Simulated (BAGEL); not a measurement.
# CHF3Se (SMILES FC(F)(F)[SeH]) at HF/def2-SVP (density fitting with qzvpp-jkfit)

What is the vertical singlet–triplet gap of CHF3Se at HF/def2-SVP (density fitting with qzvpp-jkfit)? 

The calculation is run with BAGEL 1.2.2.

7 further runs of the same task are left out: 6 that didn't finish, 1 set aside as unsound or not needed. Runs told in other sessions of the task aren't counted.

### 1 Starting point

CHF3Se: 6 atoms, total charge 0, spin state singlet. SMILES: `FC(F)(F)[SeH]`. The shape is that of a PBE0-D4/def2-TZVP optimisation.

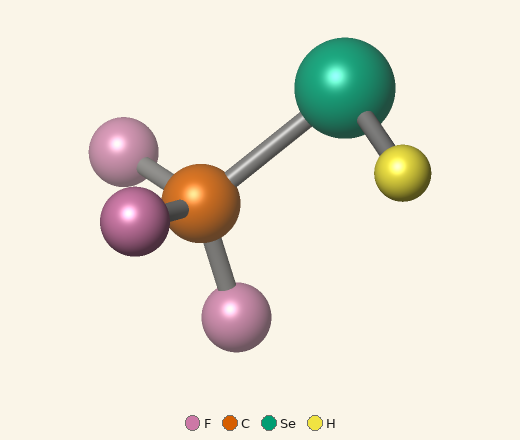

Viewed from a chosen angle; fluorine pink, carbon orange, selenium teal, hydrogen yellow.

### 2 A single-point energy at HF/def2-SVP (density fitting with qzvpp-jkfit)

The input, hf.json:

```json
{ "bagel" : [

{
  "title" : "molecule",
  "basis" : "svp",
  "df_basis" : "qzvpp-jkfit",
  "angstrom" : true,
  "geometry" : [
    { "atom" : "F", "xyz" : [       0.620400,      -0.978100,       1.270800 ] },
    { "atom" : "C", "xyz" : [       0.256400,      -0.401900,       0.127100 ] },
    { "atom" : "F", "xyz" : [      -0.450700,      -1.283100,      -0.576300 ] },
    { "atom" : "F", "xyz" : [       1.356600,      -0.131100,      -0.571000 ] },
    { "atom" : "Se", "xyz" : [      -0.771700,       1.208900,       0.561900 ] },
    { "atom" : "H", "xyz" : [      -0.968800,       1.521300,      -0.858800 ] }
  ]
},

{
  "title" : "hf"
},

{
  "title" : "print",
  "file" : "orbitals.molden",
  "orbitals" : true
}

]}
```

Started as:

```
$ BAGEL_NUM_THREADS=1 BAGEL hf.json > hf.out
```

Log:

```text
* using 1 threads per process

  ===============================================================
  ===============================================================

  *** Geometry ***

  { "atom" : "F", "xyz" : [      1.172386,     -1.848341,      2.401464 ] },
  { "atom" : "C", "xyz" : [      0.484526,     -0.759481,      0.240184 ] },
  { "atom" : "F", "xyz" : [     -0.851700,     -2.424708,     -1.089049 ] },
  { "atom" : "F", "xyz" : [      2.563602,     -0.247743,     -1.079034 ] },
  { "atom" : "Se", "xyz" : [     -1.458302,      2.284490,      1.061837 ] },
  { "atom" : "H", "xyz" : [     -1.830767,      2.874840,     -1.622897 ] },

  Number of auxiliary basis functions:      590

  Since a DF basis is specified, we compute 2- and 3-index integrals:
    o Being stored without compression. Storage requirement is 0.041 GB

  Number of basis functions:       93
  Number of electrons      :       68

    * METHOD: MOLECULE                             0.37

  *** RHF ***

  === Nuclear Repulsion ===
   375.0568629486

      * DIIS with orbital gradients will be used.

  === RHF iteration (svp) ===
      0      -2735.78168924          0.01954941           0.14
      1      -2735.93836667          0.01313889           0.13
      2      -2736.02797480          0.00111173           0.13
      3      -2736.02959875          0.00028367           0.13
      4      -2736.02967991          0.00006900           0.13
      5      -2736.02968766          0.00001708           0.13
      6      -2736.02968799          0.00000553           0.13
      7      -2736.02968801          0.00000127           0.13
      8      -2736.02968802          0.00000052           0.13
      9      -2736.02968802          0.00000016           0.13
     10      -2736.02968802          0.00000005           0.13
     11      -2736.02968802          0.00000002           0.13
     12      -2736.02968802          0.00000001           0.13
    * SCF iteration converged.

    * Permanent dipole moment:
           (    0.375653,    -0.589596,     0.182192) a.u.

    * METHOD: HF                                   2.00

    * METHOD: PRINT                                0.02

  ===============================================================
```

It took 2.5 s on 1 thread of Arm Neoverse V1, shared host; peak memory 0.17 GiB.

### 3 The triplet at the same level

The input, hf.json:

```json
{ "bagel": [

{
  "title": "molecule",
  "basis": "svp",
  "df_basis": "qzvpp-jkfit",
  "angstrom": true,
  "geometry": [
    { "atom": "F", "xyz": [    0.620400,   -0.978100,    1.270800 ] },
    { "atom": "C", "xyz": [    0.256400,   -0.401900,    0.127100 ] },
    { "atom": "F", "xyz": [   -0.450700,   -1.283100,   -0.576300 ] },
    { "atom": "F", "xyz": [    1.356600,   -0.131100,   -0.571000 ] },
    { "atom": "Se", "xyz": [   -0.771700,    1.208900,    0.561900 ] },
    { "atom": "H", "xyz": [   -0.968800,    1.521300,   -0.858800 ] }
  ]
},
{ "title": "uhf", "nopen": 2 },
{ "title": "print", "file": "orbitals.molden", "orbitals": true }

]}
```

Started as:

```
$ BAGEL_NUM_THREADS=1 BAGEL hf.json > hf.out
```

Log:

```text
* using 1 threads per process

  ===============================================================
  ===============================================================

  *** Geometry ***

  { "atom" : "F", "xyz" : [      1.172386,     -1.848341,      2.401464 ] },
  { "atom" : "C", "xyz" : [      0.484526,     -0.759481,      0.240184 ] },
  { "atom" : "F", "xyz" : [     -0.851700,     -2.424708,     -1.089049 ] },
  { "atom" : "F", "xyz" : [      2.563602,     -0.247743,     -1.079034 ] },
  { "atom" : "Se", "xyz" : [     -1.458302,      2.284490,      1.061837 ] },
  { "atom" : "H", "xyz" : [     -1.830767,      2.874840,     -1.622897 ] },

  Number of auxiliary basis functions:      590

  Since a DF basis is specified, we compute 2- and 3-index integrals:
    o Being stored without compression. Storage requirement is 0.041 GB

  Number of basis functions:       93
  Number of electrons      :       68

    * METHOD: MOLECULE                             0.39

  *** Open-shell HF ***

  === Nuclear Repulsion ===
   375.0568629486

      * DIIS with orbital gradients will be used.

  === UHF iteration (svp) ===
      0      -2735.61312917          0.03626408           0.29
      1      -2735.78271510          0.02413615           0.28
      2      -2735.83809173          0.01457990           0.28
      3      -2735.86889898          0.00081711           0.28
      4      -2735.86968215          0.00020893           0.28
      5      -2735.86978249          0.00010780           0.28
      6      -2735.86982582          0.00007028           0.28
      7      -2735.86985581          0.00005374           0.28
      8      -2735.86988107          0.00003172           0.28
      9      -2735.86989033          0.00002021           0.28
     10      -2735.86989401          0.00001180           0.28
     11      -2735.86989544          0.00000577           0.29
     12      -2735.86989564          0.00000205           0.29
     13      -2735.86989565          0.00000112           0.29
     14      -2735.86989565          0.00000061           0.29
     15      -2735.86989566          0.00000037           0.29
     16      -2735.86989566          0.00000021           0.29
     17      -2735.86989566          0.00000013           0.29
     18      -2735.86989566          0.00000011           0.29
     19      -2735.86989566          0.00000005           0.29
     20      -2735.86989566          0.00000002           0.28
     21      -2735.86989566          0.00000001           0.29
     22      -2735.86989566          0.00000001           0.29
    * SCF iteration converged.

    * S^2 (UHF) is 2.0271

    * Permanent dipole moment:
           (    0.457024,    -0.716995,     0.100073) a.u.

    * METHOD: UHF                                  6.86

    * METHOD: PRINT                                0.02

  ===============================================================
```

It took 7.5 s on 1 thread of Arm Neoverse V1, shared host; peak memory 0.17 GiB.

### 4 Results

At HF/def2-SVP (density fitting with qzvpp-jkfit):

```
                                        quantity           value
                           singlet: total energy  -2736.02969 Eh
                          singlet: dipole moment          1.84 D
                            singlet: HOMO energy       -10.53 eV
                            singlet: LUMO energy         3.01 eV
                          singlet: HOMO–LUMO gap        13.54 eV
                           triplet: total energy  -2735.86990 Eh
                          triplet: dipole moment          2.18 D
                                   triplet: ⟨S²⟩           2.027
vertical energy of the triplet above the singlet        4.348 eV
```

**Reading.** At this shape the triplet lies 4.35 eV (420 kJ/mol) above the singlet.
